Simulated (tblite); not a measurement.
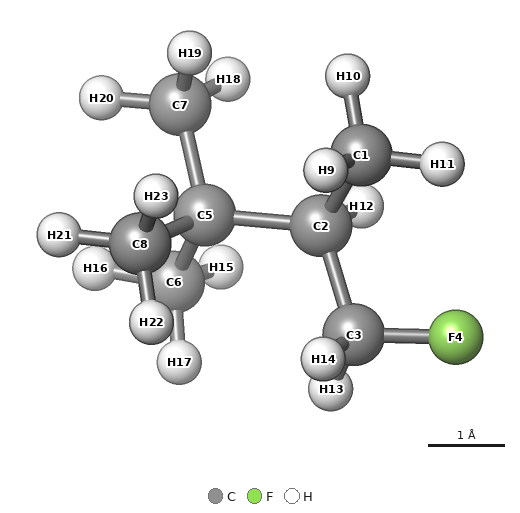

*The input geometry (ball-and-stick view, seen at a tilt; atoms are numbered from 1 in the order of the input).*

Bond lengths as drawn: C–C 1.54 to 1.57 Å, C–F 1.36 Å and C–H 1.09 to 1.11 Å.

Run report: C$_{7}$H$_{15}$F, geometry relaxation (part 1 of 2)

System: C$_{7}$H$_{15}$F.
Method: GFN2-xTB geometry optimisation, gas phase (tblite 0.8.0).

It belongs to a series of runs on one base structure; here: constitutional isomer.

## Log
```
step      E/eV     max force
  0    -745.08626    1.103
  1    -745.12141    0.288
  2    -745.13233    0.213
  3    -745.14142    0.221
  4    -745.14681    0.133
  5    -745.15144    0.118
  6    -745.15441    0.129
  7    -745.15618    0.107
  8    -745.15698    0.074
  9    -745.15747    0.053
 10    -745.15786    0.061
 11    -745.15823    0.071
 12    -745.15855    0.055
 13    -745.15883    0.040
 14    -745.15912    0.049
 15    -745.15946    0.054
 16    -745.15976    0.052
 17    -745.15996    0.033
 18    -745.16008    0.024
 19    -745.16019    0.029
 20    -745.16033    0.033
 21    -745.16049    0.036
 22    -745.16066    0.035
 23    -745.16084    0.037
 24    -745.16105    0.039
 25    -745.16129    0.039
 26    -745.16150    0.032
 27    -745.16167    0.032
 28    -745.16185    0.032
 29    -745.16204    0.041
 30    -745.16223    0.036
 31    -745.16237    0.023
 32    -745.16248    0.024
 33    -745.16260    0.029
 34    -745.16277    0.035
 35    -745.16294    0.031
 36    -745.16310    0.032
 37    -745.16325    0.035
 38    -745.16341    0.033
 39    -745.16357    0.031
 40    -745.16368    0.016
 41    -745.16374    0.015
 42    -745.16378    0.014
 43    -745.16383    0.022
 44    -745.16390    0.024
 45    -745.16399    0.020
 46    -745.16406    0.020
 47    -745.16413    0.019
 48    -745.16421    0.026
 49    -745.16432    0.032
 50    -745.16445    0.029
 51    -745.16455    0.022
 52    -745.16463    0.019
 53    -745.16469    0.018
 54    -745.16474    0.021
 55    -745.16479    0.017
 56    -745.16484    0.015
 57    -745.16490    0.022
 58    -745.16499    0.024
 59    -745.16513    0.031
 60    -745.16530    0.032
 61    -745.16549    0.033
 62    -745.16569    0.029
 63    -745.16587    0.031
 64    -745.16599    0.025
 65    -745.16607    0.023
 66    -745.16615    0.020
 67    -745.16625    0.028
 68    -745.16639    0.028
 69    -745.16652    0.022
 70    -745.16662    0.020
 71    -745.16670    0.019
 72    -745.16680    0.033
 73    -745.16697    0.034
 74    -745.16712    0.024
 75    -745.16722    0.021
 76    -745.16730    0.019
 77    -745.16738    0.023
 78    -745.16746    0.020
 79    -745.16752    0.020
 80    -745.16758    0.021
 81    -745.16767    0.029
 82    -745.16784    0.038
 83    -745.16814    0.045
 84    -745.16852    0.039
 85    -745.16882    0.037
 86    -745.16903    0.036
 87    -745.16921    0.032
 88    -745.16944    0.032
 89    -745.16969    0.034
 90    -745.16987    0.052
 91    -745.17007    0.032
 92    -745.17024    0.023
 93    -745.17040    0.022
 94    -745.17052    0.025
 95    -745.17063    0.023
 96    -745.17076    0.030
 97    -745.17088    0.033
 98    -745.17098    0.027
 99    -745.17104    0.018
100    -745.17107    0.011
101    -745.17109    0.009
```

## Trajectory as extended XYZ (Å, eV, eV/Å), 21 of the 102 frames kept, from step=0 to step=101
```
23
Properties=species:S:1:pos:R:3:forces:R:3 step=0 energy=-745.08626
C     1.8146    0.9559   -0.1551   -0.3970   0.3330   0.1170
C     0.8386   -0.2033   -0.4419    0.0480   0.0970   0.6670
C     1.4180   -1.4757    0.2341   -0.9440   0.5100  -0.2540
F     2.6490   -1.7118   -0.2841    0.4820  -0.2550  -0.1000
C    -0.6496    0.0951   -0.0400   -0.1340   0.1610  -0.2750
C    -1.5639   -1.0769   -0.4753    0.0940  -0.0080   0.3130
C    -1.1489    1.3582   -0.7932    0.1740   0.0130   0.2240
C    -0.8259    0.3289    1.4691   -0.1910   0.1320   0.2520
H     1.8587    1.1980    0.9128   -0.0640  -0.1240  -0.2450
H     1.5151    1.8591   -0.6982    0.0530  -0.2480   0.1380
H     2.8190    0.7046   -0.4800   -0.0060  -0.1620  -0.0260
H     0.8780   -0.3812   -1.5158   -0.1450  -0.0710  -0.1600
H     0.7985   -2.3552    0.0319    0.0790  -0.0350  -0.1050
H     1.5172   -1.3611    1.3108    0.1650   0.1330   0.1790
H    -1.4239   -1.3104   -1.5301    0.0070   0.0380   0.0970
H    -2.6198   -0.8282   -0.3135    0.3180   0.0540  -0.0680
H    -1.3616   -1.9769    0.1157    0.0040   0.2030  -0.1670
H    -0.9837    1.2638   -1.8689    0.0190   0.0050   0.1980
H    -0.6502    2.2663   -0.4317   -0.0580  -0.3310  -0.1380
H    -2.2190    1.5075   -0.6261    0.1720  -0.1570  -0.0100
H    -1.8849    0.5408    1.7077    0.4950  -0.0960  -0.2430
H    -0.5416   -0.5539    2.0473   -0.0050   0.1260  -0.1400
H    -0.2384    1.1835    1.8346   -0.1650  -0.3200  -0.2520
23
Properties=species:S:1:pos:R:3:forces:R:3 step=5 energy=-745.15144
C     1.7975    0.9625   -0.1500   -0.0360   0.0250   0.0160
C     0.8268   -0.1890   -0.4268    0.0640  -0.0980   0.0140
C     1.3906   -1.4544    0.2310    0.0130  -0.0390   0.0120
F     2.6425   -1.7250   -0.2773    0.0260   0.0270  -0.0520
C    -0.6505    0.1009   -0.0397    0.0370  -0.0490  -0.0310
C    -1.5485   -1.0685   -0.4654   -0.0280  -0.0610  -0.0190
C    -1.1414    1.3497   -0.7830    0.0160   0.0330  -0.0180
C    -0.8254    0.3248    1.4627   -0.0030   0.0220   0.0690
H     1.8491    1.1924    0.9103   -0.0440   0.0150   0.0400
H     1.5100    1.8550   -0.6949   -0.0180   0.0410   0.0020
H     2.7971    0.6856   -0.4776   -0.0220  -0.0590  -0.0060
H     0.8538   -0.3798   -1.5046   -0.0780   0.0260  -0.0790
H     0.8003   -2.3494    0.0165   -0.0870   0.0610   0.0210
H     1.5295   -1.3426    1.3095   -0.0440   0.0570   0.0330
H    -1.4184   -1.3038   -1.5174    0.0750   0.0150  -0.0750
H    -2.5946   -0.8136   -0.3158   -0.0190   0.0660   0.0370
H    -1.3519   -1.9669    0.1116    0.0560  -0.0100   0.0530
H    -0.9767    1.2603   -1.8526    0.0430  -0.0550  -0.0590
H    -0.6411    2.2471   -0.4354    0.0490   0.0270   0.0560
H    -2.2072    1.4871   -0.6226   -0.0450  -0.0280   0.0410
H    -1.8675    0.5373    1.6857   -0.0600  -0.0020  -0.0330
H    -0.5382   -0.5518    2.0347    0.0290  -0.0740  -0.0060
H    -0.2406    1.1690    1.8114    0.0760   0.0590  -0.0180
23
Properties=species:S:1:pos:R:3:forces:R:3 step=10 energy=-745.15786
C     1.7910    0.9636   -0.1481   -0.0020  -0.0130  -0.0120
C     0.8262   -0.1913   -0.4287   -0.0110   0.0040  -0.0260
C     1.3904   -1.4532    0.2311    0.0030   0.0040  -0.0100
F     2.6415   -1.7254   -0.2820   -0.0590  -0.0050   0.0130
C    -0.6481    0.0977   -0.0393    0.0190  -0.0060  -0.0030
C    -1.5459   -1.0714   -0.4668    0.0170   0.0150   0.0040
C    -1.1370    1.3482   -0.7827    0.0040  -0.0140   0.0060
C    -0.8229    0.3244    1.4646    0.0160  -0.0130  -0.0310
H     1.8385    1.1932    0.9135   -0.0250  -0.0060   0.0000
H     1.5063    1.8580   -0.6923    0.0000   0.0080  -0.0020
H     2.7874    0.6756   -0.4757    0.0090   0.0150   0.0160
H     0.8388   -0.3757   -1.5103    0.0060   0.0090   0.0040
H     0.7867   -2.3399    0.0194    0.0000   0.0190   0.0330
H     1.5251   -1.3306    1.3109   -0.0040   0.0100  -0.0420
H    -1.4068   -1.3010   -1.5213    0.0050  -0.0070   0.0220
H    -2.5892   -0.8039   -0.3122    0.0050  -0.0270  -0.0130
H    -1.3434   -1.9655    0.1168   -0.0100   0.0000  -0.0090
H    -0.9690    1.2525   -1.8533    0.0100  -0.0010   0.0120
H    -0.6343    2.2437   -0.4292    0.0000  -0.0070   0.0030
H    -2.2043    1.4791   -0.6171    0.0090   0.0110  -0.0080
H    -1.8684    0.5360    1.6777    0.0080   0.0040   0.0210
H    -0.5348   -0.5575    2.0309   -0.0010   0.0090   0.0110
H    -0.2324    1.1706    1.8043    0.0000  -0.0110   0.0130
23
Properties=species:S:1:pos:R:3:forces:R:3 step=15 energy=-745.15946
C     1.7882    0.9639   -0.1499    0.0010   0.0150   0.0070
C     0.8254   -0.1903   -0.4360   -0.0110   0.0210   0.0080
C     1.3850   -1.4494    0.2275   -0.0070  -0.0020   0.0080
F     2.6307   -1.7305   -0.2858    0.0290  -0.0360  -0.0280
C    -0.6454    0.0962   -0.0400   -0.0350   0.0150   0.0120
C    -1.5422   -1.0723   -0.4664   -0.0110  -0.0180  -0.0040
C    -1.1339    1.3464   -0.7817   -0.0070   0.0140  -0.0010
C    -0.8185    0.3223    1.4636   -0.0020   0.0040   0.0290
H     1.8242    1.1904    0.9129   -0.0040   0.0010  -0.0020
H     1.5061    1.8606   -0.6924    0.0090  -0.0070  -0.0100
H     2.7882    0.6785   -0.4686    0.0010   0.0110   0.0090
H     0.8366   -0.3718   -1.5173    0.0090  -0.0060  -0.0070
H     0.7761   -2.3342    0.0321   -0.0240  -0.0240  -0.0170
H     1.5219   -1.3194    1.3039    0.0180   0.0310   0.0380
H    -1.3992   -1.3036   -1.5190    0.0030  -0.0120  -0.0150
H    -2.5869   -0.8094   -0.3157   -0.0040   0.0030  -0.0100
H    -1.3429   -1.9665    0.1171    0.0060  -0.0120   0.0110
H    -0.9620    1.2494   -1.8513   -0.0010   0.0150   0.0020
H    -0.6312    2.2406   -0.4253    0.0040   0.0010  -0.0060
H    -2.2009    1.4801   -0.6181   -0.0020   0.0000  -0.0110
H    -1.8632    0.5364    1.6810    0.0120  -0.0010  -0.0070
H    -0.5329   -0.5580    2.0333    0.0080  -0.0100  -0.0050
H    -0.2281    1.1674    1.8063    0.0100  -0.0030  -0.0020
23
Properties=species:S:1:pos:R:3:forces:R:3 step=20 energy=-745.16033
C     1.7861    0.9658   -0.1496    0.0000   0.0020   0.0040
C     0.8237   -0.1887   -0.4379    0.0220  -0.0160   0.0070
C     1.3827   -1.4488    0.2275   -0.0010   0.0030  -0.0010
F     2.6247   -1.7418   -0.2924   -0.0220   0.0010   0.0020
C    -0.6479    0.0963   -0.0394    0.0240  -0.0100  -0.0130
C    -1.5420   -1.0754   -0.4670    0.0010   0.0060   0.0000
C    -1.1342    1.3475   -0.7809   -0.0010   0.0000  -0.0030
C    -0.8158    0.3210    1.4657   -0.0020  -0.0040  -0.0120
H     1.8156    1.1913    0.9131    0.0000   0.0200   0.0050
H     1.5084    1.8615   -0.6955   -0.0040   0.0020  -0.0040
H     2.7889    0.6828   -0.4618   -0.0020  -0.0140   0.0050
H     0.8374   -0.3703   -1.5196   -0.0060  -0.0020   0.0100
H     0.7675   -2.3323    0.0373    0.0070   0.0200   0.0200
H     1.5258   -1.3074    1.3034    0.0190  -0.0170  -0.0210
H    -1.3947   -1.3086   -1.5193    0.0020  -0.0040   0.0070
H    -2.5875   -0.8131   -0.3212   -0.0040  -0.0020  -0.0060
H    -1.3423   -1.9685    0.1190   -0.0070   0.0100   0.0000
H    -0.9588    1.2523   -1.8498   -0.0020   0.0020  -0.0110
H    -0.6293    2.2401   -0.4242   -0.0060   0.0070   0.0100
H    -2.2013    1.4824   -0.6220   -0.0140   0.0050   0.0030
H    -1.8593    0.5369    1.6835   -0.0070   0.0010   0.0100
H    -0.5300   -0.5607    2.0334    0.0000  -0.0050  -0.0070
H    -0.2228    1.1647    1.8077    0.0030  -0.0050  -0.0050
23
Properties=species:S:1:pos:R:3:forces:R:3 step=25 energy=-745.16129
C     1.7840    0.9693   -0.1465    0.0030  -0.0010  -0.0110
C     0.8254   -0.1876   -0.4370   -0.0320   0.0210  -0.0050
C     1.3822   -1.4468    0.2283    0.0010  -0.0040   0.0110
F     2.6123   -1.7600   -0.3058    0.0060   0.0160  -0.0260
C    -0.6480    0.0956   -0.0423   -0.0290   0.0180   0.0100
C    -1.5414   -1.0770   -0.4692    0.0020   0.0000  -0.0030
C    -1.1352    1.3492   -0.7816   -0.0010   0.0020   0.0020
C    -0.8133    0.3172    1.4637    0.0010  -0.0010   0.0050
H     1.8046    1.2057    0.9146    0.0010  -0.0040  -0.0140
H     1.5106    1.8608   -0.7017    0.0030  -0.0010  -0.0090
H     2.7884    0.6815   -0.4486    0.0090   0.0000   0.0080
H     0.8373   -0.3703   -1.5181    0.0210   0.0050  -0.0060
H     0.7539   -2.3226    0.0549   -0.0130  -0.0250   0.0130
H     1.5438   -1.2994    1.2992    0.0160  -0.0070   0.0300
H    -1.3872   -1.3186   -1.5183    0.0020   0.0040  -0.0070
H    -2.5889   -0.8169   -0.3320    0.0120   0.0170  -0.0040
H    -1.3452   -1.9661    0.1237   -0.0080  -0.0020   0.0070
H    -0.9568    1.2594   -1.8511    0.0000  -0.0010   0.0120
H    -0.6325    2.2410   -0.4185   -0.0030  -0.0040  -0.0020
H    -2.2036    1.4862   -0.6264    0.0170  -0.0240   0.0070
H    -1.8546    0.5368    1.6902    0.0060  -0.0050  -0.0140
H    -0.5265   -0.5670    2.0271   -0.0070  -0.0060  -0.0050
H    -0.2141    1.1566    1.8055   -0.0070   0.0020   0.0000
23
Properties=species:S:1:pos:R:3:forces:R:3 step=30 energy=-745.16223
C     1.7828    0.9717   -0.1469    0.0040   0.0020   0.0070
C     0.8232   -0.1856   -0.4346    0.0320  -0.0150   0.0070
C     1.3813   -1.4459    0.2326    0.0010   0.0040  -0.0060
F     2.5995   -1.7674   -0.3253   -0.0110   0.0000  -0.0060
C    -0.6504    0.0969   -0.0438    0.0290  -0.0140  -0.0020
C    -1.5410   -1.0772   -0.4719   -0.0040   0.0050   0.0020
C    -1.1365    1.3509   -0.7808    0.0000  -0.0050   0.0050
C    -0.8123    0.3139    1.4624   -0.0060  -0.0010   0.0030
H     1.7971    1.2184    0.9116   -0.0080  -0.0010   0.0070
H     1.5147    1.8593   -0.7113    0.0120  -0.0110  -0.0120
H     2.7899    0.6792   -0.4358   -0.0060   0.0020  -0.0110
H     0.8432   -0.3690   -1.5158   -0.0090  -0.0120   0.0080
H     0.7432   -2.3194    0.0758    0.0200   0.0110   0.0090
H     1.5663   -1.2983    1.3014   -0.0030   0.0140  -0.0240
H    -1.3805   -1.3252   -1.5188    0.0050   0.0060   0.0040
H    -2.5880   -0.8130   -0.3428   -0.0110   0.0100  -0.0060
H    -1.3516   -1.9627    0.1291   -0.0070   0.0040  -0.0090
H    -0.9556    1.2650   -1.8497    0.0030  -0.0060  -0.0020
H    -0.6369    2.2425   -0.4138    0.0000   0.0030   0.0030
H    -2.2048    1.4818   -0.6266   -0.0160   0.0010   0.0040
H    -1.8520    0.5352    1.6916   -0.0140   0.0000  -0.0040
H    -0.5267   -0.5748    2.0193   -0.0030   0.0040   0.0100
H    -0.2098    1.1507    1.8042   -0.0080  -0.0030   0.0140
23
Properties=species:S:1:pos:R:3:forces:R:3 step=35 energy=-745.16294
C     1.7829    0.9740   -0.1460   -0.0050  -0.0110  -0.0180
C     0.8256   -0.1852   -0.4329   -0.0290   0.0020  -0.0110
C     1.3829   -1.4436    0.2339    0.0120  -0.0030   0.0020
F     2.5854   -1.7788   -0.3479    0.0210  -0.0130   0.0090
C    -0.6482    0.0962   -0.0436   -0.0220   0.0070   0.0080
C    -1.5413   -1.0755   -0.4744    0.0040   0.0000  -0.0040
C    -1.1372    1.3509   -0.7781    0.0040   0.0030   0.0000
C    -0.8126    0.3097    1.4630   -0.0010  -0.0020   0.0050
H     1.7846    1.2301    0.9107    0.0090   0.0050  -0.0200
H     1.5227    1.8541   -0.7253   -0.0080   0.0090   0.0060
H     2.7914    0.6784   -0.4259    0.0120  -0.0090   0.0140
H     0.8459   -0.3724   -1.5131   -0.0080   0.0020  -0.0100
H     0.7362   -2.3135    0.1001   -0.0050  -0.0040  -0.0060
H     1.5882   -1.2870    1.2967    0.0240   0.0120   0.0100
H    -1.3711   -1.3296   -1.5180   -0.0010   0.0080  -0.0070
H    -2.5888   -0.8058   -0.3570    0.0120   0.0030  -0.0040
H    -1.3610   -1.9594    0.1313   -0.0100  -0.0040   0.0010
H    -0.9528    1.2680   -1.8469   -0.0040  -0.0040   0.0050
H    -0.6411    2.2435   -0.4081   -0.0010   0.0000   0.0030
H    -2.2072    1.4776   -0.6261    0.0180   0.0010   0.0000
H    -1.8526    0.5328    1.6905   -0.0010  -0.0070  -0.0020
H    -0.5282   -0.5809    2.0173   -0.0110  -0.0020   0.0130
H    -0.2086    1.1434    1.8095   -0.0110   0.0060   0.0090
23
Properties=species:S:1:pos:R:3:forces:R:3 step=40 energy=-745.16368
C     1.7835    0.9730   -0.1509    0.0020   0.0090   0.0000
C     0.8253   -0.1866   -0.4333    0.0160   0.0000   0.0040
C     1.3888   -1.4425    0.2349    0.0010   0.0000   0.0040
F     2.5832   -1.7871   -0.3600   -0.0090   0.0030   0.0090
C    -0.6477    0.0958   -0.0406    0.0100  -0.0060   0.0000
C    -1.5415   -1.0728   -0.4769   -0.0040  -0.0020  -0.0020
C    -1.1362    1.3509   -0.7746    0.0020  -0.0010   0.0060
C    -0.8160    0.3064    1.4662   -0.0050  -0.0020   0.0000
H     1.7800    1.2386    0.9033   -0.0040  -0.0030  -0.0020
H     1.5272    1.8507   -0.7356    0.0030  -0.0030  -0.0110
H     2.7947    0.6737   -0.4187   -0.0110  -0.0010  -0.0090
H     0.8429   -0.3768   -1.5133   -0.0100   0.0060   0.0000
H     0.7364   -2.3108    0.1151    0.0080   0.0060   0.0120
H     1.6114   -1.2757    1.2933    0.0000  -0.0070  -0.0060
H    -1.3653   -1.3266   -1.5197    0.0010  -0.0020  -0.0010
H    -2.5876   -0.7960   -0.3681   -0.0090  -0.0060  -0.0010
H    -1.3726   -1.9577    0.1308    0.0050  -0.0020  -0.0060
H    -0.9523    1.2670   -1.8433    0.0060   0.0070   0.0050
H    -0.6438    2.2448   -0.4034    0.0130  -0.0020  -0.0020
H    -2.2061    1.4743   -0.6235   -0.0040   0.0110   0.0020
H    -1.8577    0.5279    1.6870   -0.0050  -0.0030   0.0080
H    -0.5352   -0.5844    2.0225   -0.0010  -0.0010  -0.0040
H    -0.2160    1.1408    1.8187   -0.0050  -0.0020  -0.0060
23
Properties=species:S:1:pos:R:3:forces:R:3 step=45 energy=-745.16399
C     1.7825    0.9755   -0.1537   -0.0080  -0.0100  -0.0060
C     0.8256   -0.1859   -0.4328   -0.0170  -0.0050   0.0030
C     1.3912   -1.4399    0.2373   -0.0070   0.0040   0.0030
F     2.5749   -1.7972   -0.3699    0.0090   0.0050  -0.0090
C    -0.6482    0.0946   -0.0397   -0.0100   0.0030  -0.0020
C    -1.5420   -1.0731   -0.4799    0.0050   0.0010  -0.0010
C    -1.1348    1.3520   -0.7710    0.0040   0.0070  -0.0040
C    -0.8182    0.3021    1.4673   -0.0010  -0.0030   0.0000
H     1.7713    1.2472    0.8988    0.0060   0.0110  -0.0060
H     1.5319    1.8483   -0.7482   -0.0010   0.0000   0.0010
H     2.7940    0.6715   -0.4136    0.0050   0.0020  -0.0040
H     0.8394   -0.3760   -1.5130    0.0060  -0.0080   0.0080
H     0.7325   -2.3051    0.1355   -0.0080  -0.0080  -0.0030
H     1.6297   -1.2682    1.2908   -0.0030   0.0130   0.0150
H    -1.3587   -1.3295   -1.5208   -0.0040   0.0020  -0.0030
H    -2.5890   -0.7951   -0.3785    0.0070  -0.0060   0.0000
H    -1.3777   -1.9573    0.1301    0.0020  -0.0010  -0.0030
H    -0.9482    1.2715   -1.8393   -0.0010  -0.0040  -0.0070
H    -0.6404    2.2443   -0.3989    0.0070   0.0010   0.0130
H    -2.2051    1.4777   -0.6224    0.0080   0.0070   0.0060
H    -1.8598    0.5233    1.6900   -0.0020  -0.0060  -0.0040
H    -0.5373   -0.5899    2.0213    0.0040  -0.0030   0.0010
H    -0.2183    1.1360    1.8208   -0.0020  -0.0010   0.0020
23
Properties=species:S:1:pos:R:3:forces:R:3 step=50 energy=-745.16445
C     1.7815    0.9741   -0.1606    0.0100   0.0120   0.0030
C     0.8228   -0.1879   -0.4303    0.0130   0.0050  -0.0050
C     1.3934   -1.4385    0.2422    0.0020  -0.0040   0.0050
F     2.5781   -1.7922   -0.3679   -0.0240   0.0070   0.0150
C    -0.6505    0.0940   -0.0379    0.0060  -0.0040   0.0010
C    -1.5428   -1.0727   -0.4830   -0.0050  -0.0020  -0.0050
C    -1.1302    1.3551   -0.7678   -0.0020  -0.0070   0.0090
C    -0.8245    0.2986    1.4691    0.0060  -0.0010  -0.0020
H     1.7746    1.2528    0.8901    0.0030   0.0040   0.0010
H     1.5326    1.8453   -0.7583   -0.0150  -0.0060  -0.0050
H     2.7922    0.6687   -0.4233   -0.0030  -0.0060   0.0060
H     0.8343   -0.3805   -1.5097    0.0060  -0.0220  -0.0050
H     0.7377   -2.3071    0.1431    0.0060   0.0110   0.0050
H     1.6337   -1.2622    1.2955   -0.0080   0.0010  -0.0160
H    -1.3601   -1.3247   -1.5250    0.0010   0.0040  -0.0050
H    -2.5899   -0.7973   -0.3804   -0.0060   0.0030   0.0030
H    -1.3775   -1.9598    0.1226    0.0070   0.0030  -0.0010
H    -0.9459    1.2725   -1.8368   -0.0050   0.0110   0.0140
H    -0.6283    2.2425   -0.3930   -0.0030  -0.0060  -0.0080
H    -2.1990    1.4881   -0.6155    0.0020   0.0050  -0.0030
H    -1.8678    0.5143    1.6897    0.0040  -0.0060  -0.0030
H    -0.5396   -0.5919    2.0238    0.0020  -0.0010  -0.0060
H    -0.2294    1.1356    1.8235    0.0020  -0.0010   0.0050
```

Run time: the GFN2-xTB geometry optimisation behind this (23 atoms in its input) took 1.2 s on one thread of Arm Neoverse N1, with a peak memory of 0.18 GiB. The host was shared with other jobs.
